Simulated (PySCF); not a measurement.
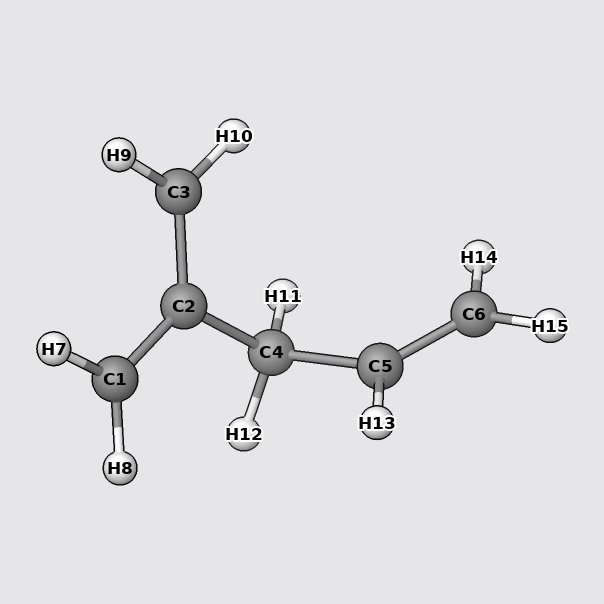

State: neutral, doublet. The computed structure is the end point of a GFN2-xTB optimisation. No frequency run is at hand to confirm it as a minimum. Computed with UKS B3LYP, pcH-1 on C H, non-relativistic (PySCF 2.14.0). Fermi-contact and spin-dipolar terms alone, no spin-orbit part.

Which nucleus has the largest dipolar (anisotropic) hyperfine coupling?

Answer. 13C at C3: principal values −53.4, −51.7, 105.1 MHz.

List the isotropic and dipolar parts for the nuclei with the largest dipolar parts, one of each equivalent set.

| atom | isotope | a_iso (MHz) | dipolar part (MHz) |
| --- | --- | --- | --- |
| C3 | 13C | 56.2 | −53.4, −51.7, 105.1 |
| C1 | 13C | 54.3 | −51.4, −49.6, 101.1 |
| C2 | 13C | −49.1 | −29.5, 12.1, 17.5 |
| H10 | 1H | −42.9 | −26.1, −0.4, 26.5 |
| H8 | 1H | −41.5 | −25.2, −0.3, 25.5 |
| H9 | 1H | −40.9 | −22.4, −1.8, 24.2 |
| H7 | 1H | −39.4 | −21.3, −1.8, 23.1 |
| H11 | 1H | −6.9 | −2.1, −1.6, 3.7 |

Run time: the PySCF run behind this (15 atoms in its input) took 32 s of wall time on one thread of Arm Neoverse V2, with a peak memory of 0.86 GiB. The host was shared, so the time is rough.
